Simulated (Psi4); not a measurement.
# Excited-state calculation of SnO

The run: excited-state calculation of SnO (tin(ii) oxide), SMILES [O]=[Sn]. Method and program: TDA (PBE0)/def2-SVP, RKS, core potentials def2 (Psi4 1.11).

The geometry comes from this level: GFN2-xTB.

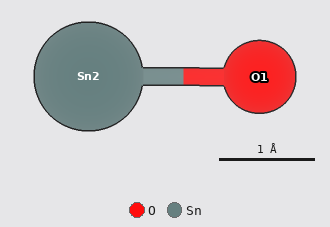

The structure as given in the input (ball-and-stick view, seen on its broad side; atoms are numbered from 1 in the order of the input). Sticks mark near contacts. Bond lengths as drawn: O–Sn 1.80 Å.

Key numbers

| quantity | value |
| --- | --- |
| outcome | converged |
| total energy | −289.362735 hartree |
| basis functions | 40 |
| HOMO | −7.58 eV |
| LUMO | −2.04 eV |
| dipole moment | 3.79 D |
| lowest excitation | 3.83 eV |
| hardware | 1 thread of AMD EPYC (Zen 5), 16 GiB of memory available, shared host |
| wall time | 1.7 s |
| peak memory | 0.23 GiB |

Input file (osn.dat)
```python
memory 1600 MB

molecule {
  0 1
  O      0.000000     0.000000     0.000000
  Sn     0.000000     0.000000     1.803580
  symmetry c1
}

set {
  basis def2-SVP
  puream true
  scf_type pk
  dft_radial_points 50
  dft_spherical_points 194
  save_jk true
}

from psi4.driver.procrouting.response.scf_response import tdscf_excitations
e_tot, wfn = energy("pbe0", return_wfn=True)
states = tdscf_excitations(wfn, states=4, tda=True)
print_variables()
```

Launched with:
```bash
psi4 osn.dat osn.out -n 1
```

What the program printed
```
Psi4 1.11 release

   => Loading Basis Set <=

    Name: DEF2-SVP
    Role: ORBITAL
    Keyword: BASIS

    !!!  WARNING: ECP capability is in beta. Please check occupations closely.  !!!

         ---------------------------------------------------------
                                   SCF
                              RKS Reference
                        1 Threads,   1525 MiB Core
         ---------------------------------------------------------

  ==> Geometry <==

    Molecular point group: c1
    Full point group: C_inf_v

    Geometry (in Angstrom), charge = 0, multiplicity = 1:

       Center              X                  Y                   Z               Mass
    ------------   -----------------  -----------------  -----------------  -----------------
         O            0.000000000000     0.000000000000    -1.591300969321    15.994914619570
         SN           0.000000000000     0.000000000000     0.212279030679   119.902201630000

  Running in c1 symmetry.

  Rotational constants: A = ************  B =      0.36722  C =      0.36722 [cm^-1]
  Rotational constants: A = ************  B =  11008.99147  C =  11008.99147 [MHz]
  Nuclear repulsion =   51.639067342685109

  Charge       = 0
  Multiplicity = 1
  Electrons    = 30
  Nalpha       = 15
  Nbeta        = 15

  ==> Algorithm <==

  SCF Algorithm Type is PK.
  DIIS enabled.
  MOM disabled.
  Fractional occupation disabled.
  Guess Type is SAD.
  Energy threshold   = 1.00e-06
  Density threshold  = 1.00e-06
  Integral threshold = 1.00e-12

  ==> Primary Basis <==

  Basis Set: DEF2-SVP
    Blend: DEF2-SVP
    Number of shells: 16
    Number of basis functions: 40
    Number of Cartesian functions: 43
    Spherical Harmonics?: true
    Max angular momentum: 2

  Core potential: DEF2-SVP
    Number of shells: 4
    Number of ECP primitives: 18
    Number of ECP core electrons: 28
    Max angular momentum: 3

  ==> DFT Potential <==

   => LibXC <=

    Version 7.1.2

   => Composite Functional: PBE0 <=

    PBE0 Hyb-GGA Exchange-Correlation Functional

    Deriv               =              1
    GGA                 =           TRUE
    Meta                =          FALSE

    Exchange Hybrid     =           TRUE
    MP2 Hybrid          =          FALSE

   => Exchange Functionals <=

    0.7500   Perdew, Burke & Ernzerhof

   => Exact (HF) Exchange <=

    0.2500               HF

   => Correlation Functionals <=

    1.0000   Perdew, Burke & Ernzerhof

   => LibXC Density Thresholds  <==

    XC_HYB_GGA_XC_PBEH:  1.00E-15

   => Molecular Quadrature <=

    Radial Scheme          =       TREUTLER
    Pruning Scheme         =           NONE
    Nuclear Scheme         =       TREUTLER

    Blocking Scheme        =         OCTREE
    BS radius alpha        =              1
    Pruning alpha          =              1
    Radial Points          =             50
    Spherical Points       =            194
    Total Points           =          18433
    Total Blocks           =            198
    Max Points             =            255
    Max Functions          =             40
    Weights Tolerance      =       1.00E-15

  ==> Integral Setup <==

  Using in-core PK algorithm.
   Calculation information:
      Number of atoms:                   2
      Number of AO shells:              16
      Number of primitives:             35
      Number of atomic orbitals:        43
      Number of basis functions:        40

      Integral cutoff                 1.00e-12
      Number of threads:                 1

  Performing in-core PK
  Using 673220 doubles for integral storage.
  We computed 9312 shell quartets total.
  Whereas there are 9316 unique shell quartets.

  ==> DiskJK: Disk-Based J/K Matrices <==

    J tasked:                  Yes
    K tasked:                  Yes
    wK tasked:                  No
    Memory [MiB]:             1124
    Schwarz Cutoff:          1E-12

  Cached 100.0% of DFT collocation blocks in 0.020 [GiB].

  Minimum eigenvalue in the overlap matrix is 3.1996678683E-02.
  Reciprocal condition number of the overlap matrix is 9.7582482813E-03.
    Using symmetric orthogonalization.

  ==> Pre-Iterations <==

  SCF Guess: Superposition of Atomic Densities via on-the-fly atomic UHF (no occupation information).

   -------------------------
    Irrep   Nso     Nmo
   -------------------------
     A         40      40
   -------------------------
    Total      40      40
   -------------------------

  ==> Iterations <==

                        Total Energy        Delta E     RMS |[F,P]|

   @RKS iter SAD:  -287.65674243205285   -2.87657e+02   0.00000e+00
   @RKS iter   1:  -288.91437233281499   -1.25763e+00   2.39351e-02 DIIS/ADIIS
   @RKS iter   2:  -283.35512839120634    5.55924e+00   5.93669e-02 DIIS/ADIIS
   @RKS iter   3:  -289.28829256094775   -5.93316e+00   1.12026e-02 DIIS/ADIIS
   @RKS iter   4:  -289.33533085960931   -4.70383e-02   5.92498e-03 DIIS/ADIIS
   @RKS iter   5:  -289.34962691761427   -1.42961e-02   4.18401e-03 DIIS/ADIIS
   @RKS iter   6:  -289.36212869149062   -1.25018e-02   8.80628e-04 DIIS/ADIIS
   @RKS iter   7:  -289.36273118094425   -6.02489e-04   7.45893e-05 DIIS
   @RKS iter   8:  -289.36273524319677   -4.06225e-06   7.18965e-06 DIIS
   @RKS iter   9:  -289.36273527938141   -3.61846e-08   1.73609e-06 DIIS
   @RKS iter  10:  -289.36273528165776   -2.27635e-09   9.08011e-08 DIIS
  Energy and wave function converged.

  ==> Post-Iterations <==

   Electrons on quadrature grid:
      Ntotal   =   29.9999982275 ; deviation = -1.773e-06

    Orbital Energies [Eh]
    ---------------------

    Doubly Occupied:

       1A    -19.173252     2A     -5.155115     3A     -3.491083
       4A     -3.491083     5A     -3.480560     6A     -1.074149
       7A     -1.056282     8A     -1.056282     9A     -1.048068
      10A     -1.048068    11A     -0.861868    12A     -0.434812
      13A     -0.289186    14A     -0.289186    15A     -0.278395

    Virtual:

      16A     -0.075114    17A     -0.075114    18A      0.034496
      19A      0.155461    20A      0.239531    21A      0.239531
      22A      0.321868    23A      0.337461    24A      0.337462
      25A      0.405855    26A      0.405855    27A      0.559580
      28A      1.067078    29A      1.083175    30A      1.083175
      31A      1.365941    32A      2.688170    33A      2.688447
      34A      2.726132    35A      2.726132    36A      2.904952
      37A     14.422807    38A     14.422807    39A     14.990578
      40A     51.807961

    Final Occupation by Irrep:
              A
    DOCC [    15 ]
    NA   [    15 ]
    NB   [    15 ]

  @RKS Final Energy:  -289.36273528165776

   => Energetics <=

    Nuclear Repulsion Energy =             51.6390673426851095
    One-Electron Energy =                -583.3340208468125638
    Two-Electron Energy =                 262.5587969261310377
    DFT Exchange-Correlation Energy =     -20.2265787036614242
    Empirical Dispersion Energy =           0.0000000000000000
    VV10 Nonlocal Energy =                  0.0000000000000000
    Total Energy =                       -289.3627352816577627

Computation Completed

Properties will be evaluated at   0.000000,   0.000000,   0.000000 [a0]

Properties computed using the SCF density matrix

 Multipole Moments:

 ------------------------------------------------------------------------------------
     Multipole            Electronic (a.u.)      Nuclear  (a.u.)        Total (a.u.)
 ------------------------------------------------------------------------------------

 L = 1.  Multiply by 2.5417464519 to convert [e a0] to [Debye]
 Dipole X            :          0.0000000            0.0000000            0.0000000
 Dipole Y            :         -0.0000000            0.0000000           -0.0000000
 Dipole Z            :         16.7222661          -15.2317011            1.4905651
 Magnitude           :                                                    1.4905651

 ------------------------------------------------------------------------------------

	total time  =          1 seconds =       0.02 minutes

******************************************************************************************
**********                               WARNING                                **********
**********       The names of excited state variables changed between 1.5       **********
**********     and 1.6. For a quick solution, remove the symmetry specifier     **********
**********   from the variable name. For full details, see 'Notes on Psivars'   **********
**********                        in the documentation.                         **********
******************************************************************************************

         ---------------------------------------------------------
                         TDSCF excitation energies
         ---------------------------------------------------------

  ==> Options <==

     Residual threshold  : 1.0000e-04
     Initial guess       : denominators
     Reference           : RHF
     Solver type         : TDA (Davidson)

  ==> Requested Excitations <==

      4 singlet states with A symmetry

  ==> Seeking the lowest 4 singlet states with A symmetry

                         Generalized Davidson Solver

  ==> Options <==

    Max number of iterations        = 60
    Eigenvector tolerance           = 1.0000e-04
    Max number of expansion vectors = 800

  => Iterations <=
                           Max[D[value]]     Max[|R|]   # vectors
  DavidsonSolver iter   1:   1.53363e-01  4.86969e-02     16
  DavidsonSolver iter   2:   2.68949e-03  4.69585e-03     20
  DavidsonSolver iter   3:   1.65326e-05  4.91149e-04     24
  DavidsonSolver iter   4:   9.50120e-08  4.45776e-05     26      Converged

******************************************************************************************
**********                               WARNING                                **********
**********  Length-gauge rotatory strengths are **NOT** gauge-origin invariant  **********
******************************************************************************************

                                    Excitation Energy         Total Energy        Oscillator Strength             Rotatory Strength
     #   Sym: GS->ES (Trans)        au              eV              au          au (length)    au (velocity)    au (length)    au (velocity)
    ---- -------------------- --------------- --------------- --------------- --------------- --------------- --------------- ---------------
     1        A->A (1 A)       0.14075         3.83003        -289.22198       0.0000          0.0000         -0.0000          0.0000
     2        A->A (1 A)       0.14956         4.06968        -289.21318       0.0439          0.0020          0.0000          0.0000
     3        A->A (1 A)       0.14956         4.06968        -289.21318       0.0439          0.0020         -0.0000         -0.0000
     4        A->A (1 A)       0.15265         4.15393        -289.21008       0.0000          0.0000          0.0000         -0.0000

Contributing excitations
Only contributions with abs(coeff) > 1.00e-01 will be printed:

Excited State    1 (1 A):   0.14075 au   323.72 nm f = 0.0000
  Sums of squares: Xssq =  1.000000e+00
     13a  ->  17a    -0.706272 (49.882%)
     14a  ->  16a     0.706272 (49.882%)

Excited State    2 (1 A):   0.14956 au   304.65 nm f = 0.0439
  Sums of squares: Xssq =  1.000000e+00
     12a  ->  16a     0.136822 ( 1.872%)
     15a  ->  16a     0.988224 (97.659%)

Excited State    3 (1 A):   0.14956 au   304.65 nm f = 0.0439
  Sums of squares: Xssq =  1.000000e+00
     12a  ->  17a     0.136824 ( 1.872%)
     15a  ->  17a     0.988224 (97.659%)

Excited State    4 (1 A):   0.15265 au   298.47 nm f = 0.0000
  Sums of squares: Xssq =  1.000000e+00
     13a  ->  17a     0.706644 (49.935%)
     14a  ->  16a     0.706644 (49.935%)

******************************************************************************************
**********                               WARNING                                **********
**********       The names of excited state variables changed between 1.5       **********
**********     and 1.6. For a quick solution, remove the symmetry specifier     **********
**********   from the variable name. For full details, see 'Notes on Psivars'   **********
**********                        in the documentation.                         **********
******************************************************************************************

  Variable Map:
  ----------------------------------------------------------------------------
  "CURRENT ENERGY"              =>    -289.362735281658
  "CURRENT REFERENCE ENERGY"    =>    -289.362735281658
  "DD SOLVATION ENERGY"         =>       0.000000000000
  "DFT FUNCTIONAL TOTAL ENERGY" =>    -289.362735281658
  "DFT TOTAL ENERGY"            =>    -289.362735281658
  "DFT VV10 ENERGY"             =>       0.000000000000
  "DFT XC ENERGY"               =>     -20.226578703661
  "GRID ELECTRONS ALPHA"        =>      14.999999113738
  "GRID ELECTRONS BETA"         =>      14.999999113738
  "GRID ELECTRONS TOTAL"        =>      29.999998227476
  "NUCLEAR REPULSION ENERGY"    =>      51.639067342685
  "ONE-ELECTRON ENERGY"         =>    -583.334020846813
  "PCM POLARIZATION ENERGY"     =>       0.000000000000
  "PE ENERGY"                   =>       0.000000000000
  "SCF ITERATION ENERGY"        =>    -289.362735281658
  "SCF ITERATIONS"              =>      10.000000000000
  "SCF TOTAL ENERGY"            =>    -289.362735281658
  "TWO-ELECTRON ENERGY"         =>     262.558796926131
  "XC GRID RADIAL POINTS"       =>      50.000000000000
  "XC GRID SPHERICAL POINTS"    =>     194.000000000000
  "XC GRID TOTAL POINTS"        =>   18433.000000000000

  Array Variable Map:
  ----------------------------------------------------------------------------
  "CURRENT DIPOLE"              =>       0.000000011452 ... 1.490565087473 1 by 3
  "SCF DIPOLE"                  =>       0.000000011452 ... 1.490565087473 1 by 3
  "SCF TOTAL ENERGIES"          =>    -287.656742432053 ... -289.362735281658 1 by 11

    Psi4 run time: 0:00:01.06
```

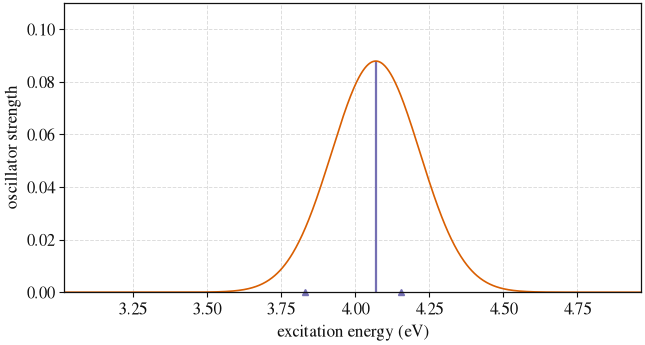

Computed excitations as sticks (degenerate states added up, dark ones marked on the axis), with a Gaussian envelope of 0.35 eV full width at half maximum, scaled to the tallest. Of the 4 states the lowest lies at 3.83 eV (f = 0.000); the strongest line is at 4.07 eV, or 305 nm (f = 0.088, summed over 2 states that lie within 0.004 eV).

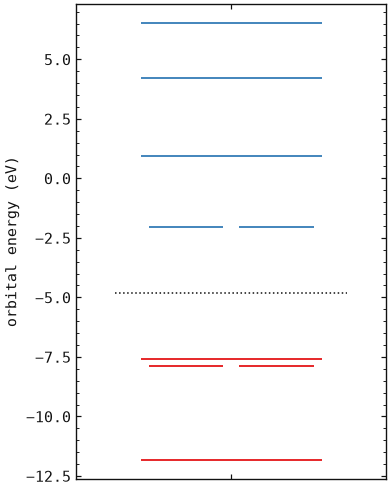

Orbital energies near the frontier; the dotted line parts filled from empty levels, and levels within 0.02 eV of each other stand side by side. Highest filled −7.58 eV, lowest empty −2.04 eV, 5.54 eV apart.
